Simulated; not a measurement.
**Ga6As5P (zincblende [001] superlattice): band gap by G0W0 on PBEsol**

Wanted: the gap of Ga6As5P (zincblende [001] superlattice) with a many-body correction, and the time that it takes.

Program: an electronic-structure code. Level of theory: PBEsol, then G0W0 on it, plane waves, PAW. Results are calculated unless marked as measured.

## (1) Starting point

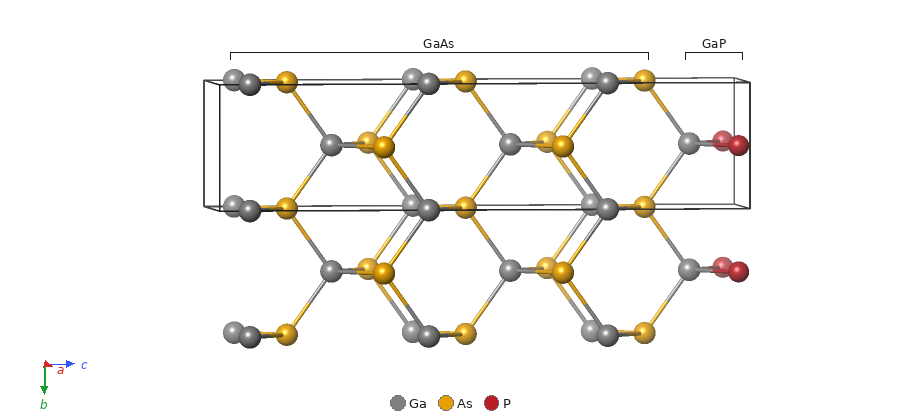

Start, viewed from the side, with the c axis across the page; gallium grey, arsenic orange, phosphorus red. 1×2×1 cells are drawn. Some periodic images of atoms are drawn too.

The cell holds 12 atoms: 6 Ga, 5 As and 1 P. Its edges and angles: a = 3.979 Å, b = 3.979 Å, c = 16.830 Å, α = 90.0°, β = 90.0°, γ = 90.0°. It derives from GaAs. Regions: GaAs, 10 atoms (5 Ga and 5 As); GaP, 2 atoms (1 Ga and 1 P). The structure's axis is c.

The structure was relaxed with PBEsol. The runs that relaxed it are not among those shown.

The logs state that the PAW files were generated under PBE.

## (2) The PBEsol band structure

Levels along a band path and on the mesh show where this functional puts the band edges.

This step: DFT, PBEsol, plane waves, PAW; PAW set soft_1.

input.yaml

```yaml
crystal:
  lattice:
    - [3.9792939425, 0.0, 0.0]
    - [0.0, 3.9792939425, 0.0]
    - [0.0, 0.0, 16.8298138015]
  atoms:
    - { symbol: Ga, position: [0.0, 0.0, 0.0391723872] }
    - { symbol: As, position: [0.5, 0.0, 0.1234835605] }
    - { symbol: Ga, position: [0.5, 0.5, 0.2077061762] }
    - { symbol: As, position: [0.0, 0.5, 0.2920803439] }
    - { symbol: Ga, position: [0.0, 0.0, 0.3764446862] }
    - { symbol: As, position: [0.5, 0.0, 0.460813568] }
    - { symbol: Ga, position: [0.5, 0.5, 0.5451824498] }
    - { symbol: As, position: [0.0, 0.5, 0.6295467921] }
    - { symbol: Ga, position: [0.0, 0.0, 0.7139209597] }
    - { symbol: As, position: [0.5, 0.0, 0.7981435755] }
    - { symbol: Ga, position: [0.5, 0.5, 0.8824547487] }
    - { symbol: P, position: [0.0, 0.5, 0.960813568] }
kpoints:
  mp_grid: { grid: [6, 6, 2] }
  band_path:
    path:
      - [[0.0, 0.0, 0.0], [0.0, 0.5, 0.0], [0.5, 0.5, 0.0], [0.0, 0.0, 0.0], [0.0, 0.0, 0.5], [0.0, 0.5, 0.5], [0.5, 0.5, 0.5], [0.0, 0.0, 0.5]]
      - [[0.0, 0.5, 0.0], [0.0, 0.5, 0.5]]
      - [[0.5, 0.5, 0.0], [0.5, 0.5, 0.5]]
    npoints: 10
hamiltonian:
  xc: pbesol
  pseudopotentials: { kind: paw, paw: { folder: soft_1 }, xc_functional: pbe }
scf:
  occupations: { method: fermi_dirac, width: 0.02 }
  n_extra_bands: 8
output:
  eigenvalues: true
  write_density: true
  write_potential: true
  elf: true
  volumetric_format: npy
```

On the command line:

```
> dft run input.yaml --threads 2 --pin off --max-ram 73728MiB --backend cuda --events-out ev --progress --plain --runs-dir out --devices 1 --max-vram 13GiB
```

Numbers of over 12 decimals in the logs are rounded to 6 here.

The log of the run:

```text
scf.n_extra_bands = 8 over 79 filled bands (N_el = 158.0): the run solves 87 bands
GPUs: using 1 of 1 available (devices: 1).
Engine: dft, x86_64-unknown-linux-gnu
Pseudopotentials: kind: paw
Pseudopotential: Ga, paw, valence charge 13, recommended cutoff 420 eV (normal), soft_1/Ga.paw
Pseudopotential: As, paw, valence charge 15, recommended cutoff 420 eV (normal), soft_1/As.paw
Pseudopotential: P, paw, valence charge 5, recommended cutoff 420 eV (normal), soft_1/P.paw
Functional definition: PBEsol
  exchange = pbesol_x
  correlation = pbesol_c
device memory: the entry about to start is reckoned to put 4.3 GiB on a device that reports 53.4 GiB free (of which the cap on the GPU budget leaves the run 13.0 GiB)
GPU FFT provider: cuFFT
GPU libraries: cuBLAS 13.8.2, cuFFT 12.4.0, cuSOLVER 12.3.4
Crystal: 12 atoms, lattice volume = 266.496 Å³
Basis set: ecut = 420 eV, 5225 PW (Γ)
Bands: 87, of which v1, the nominal top of the filled ones, is band 79 counted from 1 (78 counted from 0)
Symmetry: 8 space group operations
Space group: P-4m2 (ITA 115), of the structure as read, at distance tolerance 6.4e-5 Å
k-points: 20 of 72
Non-local potential: Ga, projectors of the file, l = 0: 2, l = 1: 2, l = 2: 3, l = 3: 1
Non-local potential: As, projectors of the file, l = 0: 2, l = 1: 2, l = 2: 3, l = 3: 1
Non-local potential: P, projectors of the file, l = 0: 2, l = 1: 2, l = 2: 1
PAW form: soft (Blöchl's): semilocal exchange-correlation on the pseudo side does not see the compensation charge
PAW frozen core: Ga, regenerated for the run's functional, and the local potential with it (the file was generated under x = pbe(κ = 0.804, μ = 0.219515), c = pbe(β = 0.066725))
PAW frozen core: As, regenerated for the run's functional, and the local potential with it (the file was generated under x = pbe(κ = 0.804, μ = 0.219515), c = pbe(β = 0.066725))
PAW frozen core: P, regenerated for the run's functional, and the local potential with it (the file was generated under x = pbe(κ = 0.804, μ = 0.219515), c = pbe(β = 0.066725))
PAW one-centre angular grid: Ga, 590 points (default); XC on 64 Gauss nodes
PAW one-centre angular grid: As, 590 points (default); XC on 64 Gauss nodes
PAW one-centre angular grid: P, 110 points (default); XC on 64 Gauss nodes
Initial density: superposition of atomic densities (chi_scale 0.1, normalization cell, long waves kept (reshape's long-wave potential 0.32 eV rms))
Initial wavefunctions: pseudopotential atomic-orbital guess
GPU buffer pool allocated for 87480 grid points (all kernels)
GPU transforms: local potential and band sums: pruned to the plane-wave sphere, on 27×27×120
Functional: x = pbesol(κ = 0.804, μ = 0.123457), c = pbesol(β = 0.046)
SCF iter   1: F=—  HF=-47269.168727 eV  |F-HF|=—  |Δ(HF+E_count)|=         —  Δρ=4.38e-2  dr2=4.00e0  ethr=3.10e-3  ⟨swp⟩=6.5  Hψ=6828  notcnv=0
preconditioner: auto → Resta (q_TF=auto, 2.501 Å⁻¹)  ε∞=4.1  [insulator: Δε(μ)=0.530 eV  Ē_g=13.401 eV  σ=0.020 eV  W_gap=1.00  n_scr=84 (ndim 8)  ℏωp=23.6 eV  f_vac=0.000  D(μ)=0.00/eV (n_scr^D=0)  ε∞_Penn≈4.1]
SCF iter   2: F=—  HF=-47268.574055 eV  |F-HF|=—  |Δ(HF+E_count)|=   5.95e-1  Δρ=2.42e-2  dr2=1.06e0  ethr=2.53e-3  ⟨swp⟩=2.1  Hψ=2229  notcnv=0  defer=53
SCF iter   3: F=—  HF=-47268.369217 eV  |F-HF|=—  |Δ(HF+E_count)|=   2.05e-1  Δρ=5.99e-3  dr2=4.95e-1  ethr=6.72e-4  ⟨swp⟩=3.2  Hψ=2472  notcnv=0  defer=52
SCF iter   4: F=—  HF=-47268.308253 eV  |F-HF|=—  |Δ(HF+E_count)|=   6.10e-2  Δρ=1.98e-3  dr2=1.39e-2  ethr=3.14e-4  ⟨swp⟩=2.8  Hψ=2292  notcnv=0  defer=53
SCF iter   5: F=—  HF=-47268.313708 eV  |F-HF|=—  |Δ(HF+E_count)|=   5.45e-3  Δρ=9.20e-4  dr2=2.67e-3  ethr=8.79e-6  ⟨swp⟩=2.2  Hψ=3175  notcnv=0  defer=57
SCF iter   6: F=—  HF=-47268.313950 eV  |F-HF|=—  |Δ(HF+E_count)|=   2.42e-4  Δρ=3.79e-4  dr2=3.17e-4  ethr=1.69e-6  ⟨swp⟩=2.0  Hψ=3333  notcnv=0  defer=57
SCF iter   7: F=—  HF=-47268.313535 eV  |F-HF|=—  |Δ(HF+E_count)|=   4.15e-4  Δρ=9.75e-5  dr2=2.14e-5  ethr=2.01e-7  ⟨swp⟩=2.0  Hψ=2763  notcnv=0  defer=57
SCF iter   8: F=—  HF=-47268.314173 eV  |F-HF|=—  |Δ(HF+E_count)|=   6.38e-4  Δρ=4.11e-5  dr2=3.08e-6  ethr=1.35e-8  ⟨swp⟩=2.0  Hψ=3269  notcnv=0  defer=57
SCF iter   9: F=—  HF=-47268.314179 eV  |F-HF|=—  |Δ(HF+E_count)|=   5.67e-6  Δρ=1.40e-5  dr2=3.78e-7  ethr=1.95e-9  ⟨swp⟩=2.0  Hψ=3263  notcnv=0  defer=57
SCF iter  10: F=-47268.314179 eV  HF=-47268.314179 eV  |F-HF|=3.09e-9  |Δ(HF+E_count)|=   3.94e-7  Δρ=2.93e-6  dr2=2.75e-8  ethr=6.33e-11  ⟨swp⟩=9.9  Hψ=6927  notcnv=0
SCF 1 converged in 10 iterations: F = -47268.314179 eV  dr2 = 2.75e-8
  greatest PAW one-centre occupation: 0.999 electrons in one spin orbital (limit 2), on the As atom at site 5 (counted from 0), in its partial waves of l = 2
device memory: the entry about to start is reckoned to put 3.6 GiB on a device that reports 55.5 GiB free (of which the cap on the GPU budget leaves the run 13.0 GiB)
NSCF: frozen V_eff on 93 k-points
SCF converged after 10 iterations
Free energy (F): -47268.314179 eV
Harris-Foulkes:  -47268.314179 eV  (|F-HF|=3.09e-9)
Internal energy: -47268.314179 eV  (E = F + TS)
E sigma→0 (E₀):  -47268.314179 eV
Fermi energy:    7.998207 eV
--- Per-component energies (eV) ---
  E_band       = -1681.194563
  E_kinetic    = 1229.958185
  E_local      = -20862.011450  (includes V_loc(G=0)·N_el)
  E_nonlocal   = -2479.605938
  E_hartree    = 12107.130379
  E_xc         = -799.576502
  E_vxc        = -766.779858  (∫ρ·V_xc dr)
  E_paw        = -22111.615030  (= ΣΔE_a)
  E_vpaw       = -3017.004150  (= ΣTr[D̂ρ^β])
  E_aug_tail   = -0.001287  (compensation charges beyond the density's cutoff)
  E_ewald      = -14362.648658
  E_core_change = 10.056122  (= ΣΔE_core)
  E_smearing   = -0.000000  (= −TS)
  E_closure    = 0.000000  (closes the sum)
  Σ components = -47268.314179   (vs F -47268.314179, Δ=0.00e0)
--- Band table (eV; the first three rows and the last of 20) ---
  k-point 0: bands = [... 75 lower, 6.7160, 7.6676, 7.6759, 7.6759, 8.3008, 8.9688, 9.0037, 9.2195, ... 4 higher]
  k-point 1: bands = [... 75 lower, 7.2716, 7.2716, 7.4021, 7.4021, 8.9004, 8.9717, 9.3721, 9.4652, ... 4 higher]
  k-point 2: bands = [... 75 lower, 6.7732, 6.8078, 6.9804, 7.5628, 9.2518, 9.6077, 9.6766, 9.8194, ... 4 higher]
  k-point 19: bands = [... 75 lower, 4.7473, 4.7651, 4.7977, 4.8224, 9.4448, 9.5716, 9.5929, 9.7321, ... 4 higher]
```

Wall time 9.2 s (1 × NVIDIA H100 80GB HBM3 (shared by 6 runs) with 2 threads of AMD EPYC 7R13 (Zen 3), shared host); peak memory 1.1 GiB.

In the SCF lines HF is the Harris–Foulkes energy and dr2 the Hartree energy of the density residual, in eV; the loop may stop once dr2 is under the threshold and the program's other checks hold. Hψ counts applications of the Hamiltonian.

Numbers from this step:

| Item | Value |
| --- | --- |
| filled bands | 79 |
| gap | 0.6249 eV |
| valence top at | Γ |
| conduction bottom at | Γ |
| least direct gap | 0.6249 eV |

Over mesh and path the gap is 0.625 eV, direct, at k = Γ.

Electronic bands along the path, in eV, zero at the top of the highest nominally filled band:

| point | band 76 | band 77 | band 78 | band 79 | band 80 | band 81 | band 82 | band 83 |
| --- | --- | --- | --- | --- | --- | --- | --- | --- |
| Γ | -0.96 | -0.01 | 0.00 | 0.00 | 0.62 | 1.29 | 1.33 | 1.54 |
| X | -1.13 | -1.10 | -1.09 | -1.09 | 1.58 | 1.65 | 1.65 | 1.67 |
| M | -2.73 | -2.69 | -2.69 | -2.66 | 1.29 | 1.45 | 1.60 | 1.60 |
| Γ | -0.96 | -0.01 | 0.00 | 0.00 | 0.62 | 1.29 | 1.33 | 1.54 |
| Z | -0.40 | -0.40 | -0.27 | -0.27 | 1.22 | 1.30 | 1.70 | 1.79 |
| R | -1.13 | -1.13 | -1.09 | -1.07 | 1.01 | 1.01 | 2.28 | 2.50 |
| A | -2.93 | -2.91 | -2.88 | -2.85 | 1.77 | 1.90 | 1.92 | 2.06 |
| Z | -0.40 | -0.40 | -0.27 | -0.27 | 1.22 | 1.30 | 1.70 | 1.79 |
| jump to X | -1.13 | -1.10 | -1.09 | -1.09 | 1.58 | 1.65 | 1.65 | 1.67 |
| R | -1.13 | -1.13 | -1.09 | -1.07 | 1.01 | 1.01 | 2.28 | 2.50 |
| jump to M | -2.73 | -2.69 | -2.69 | -2.66 | 1.29 | 1.45 | 1.60 | 1.60 |
| A | -2.93 | -2.91 | -2.88 | -2.85 | 1.77 | 1.90 | 1.92 | 2.06 |

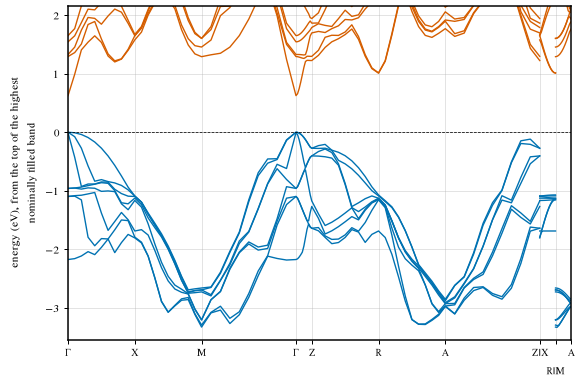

Electronic bands along the path; lines of filled and empty bands in two colours.

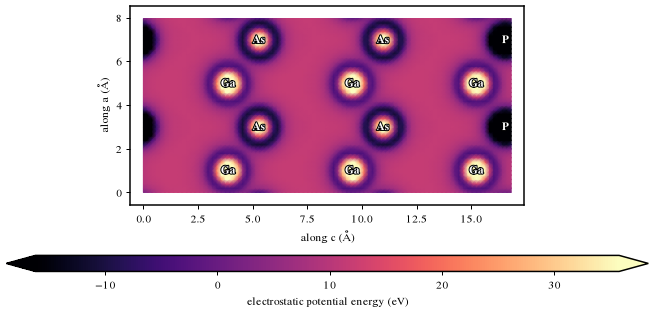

Electrostatic potential energy in the ca plane at fractional y = 0.500, with atoms of Ga and As and P within 0.2 Å of it. With pseudopotentials it is smooth inside the atoms' cores, unlike the true potential. The map starts off the cell's origin, so that atoms lie inside it.

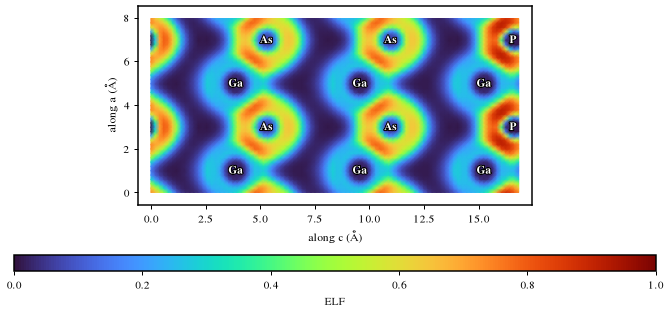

ELF in the ca plane at fractional y = 0.500, with atoms of Ga and As and P within 0.2 Å of it. It is the smooth field of the valence electrons, not physical close to the nuclei. The map starts off the cell's origin, so that atoms lie inside it.

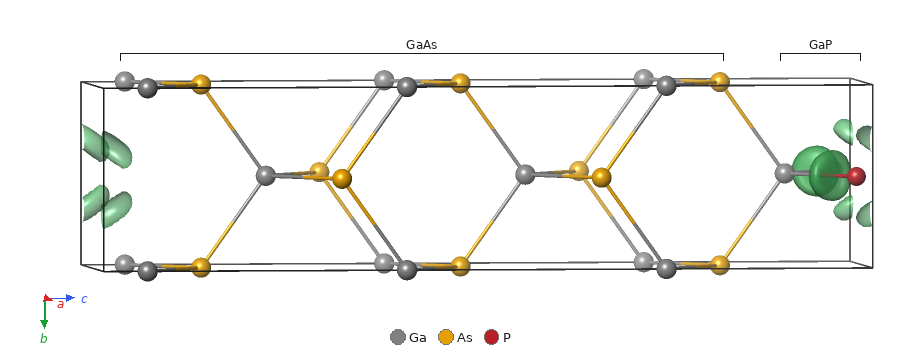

Surface of ELF = 0.83.

(Continued in part 2 of 2.)

[Paths, hosts, dates, memory and timing lines, banners, echoed tables and standing remarks are left out of the program output.]

[Logs are printed without paths, hosts, clocks, repeated set-up lines and the standing remarks that a program may print on its own settings, such as how far it seeks lower states.]

[Runs of the session that timed out or met a known fault of the program may be left out.]

[Cells called generated may have been cut or substituted from an entry of the Crystallography Open Database or the Materials Project.]

[Hosts, paths, dates, database ids (printed as entryN), source tags and the programs' standing remarks are cut or masked in the printed files.]

[Where an RPA ε∞ is given, it is that of the G0W0 mesh and is not shown converged in it. Names of k-points follow the symmetry that the program found, which can be lower than the space group named. Band edges on a path are those of the sampled points; other points can move an edge, and change direct to indirect where valleys lie close.]

[Hybrid gaps are those of their k-mesh and are not shown converged in it.]
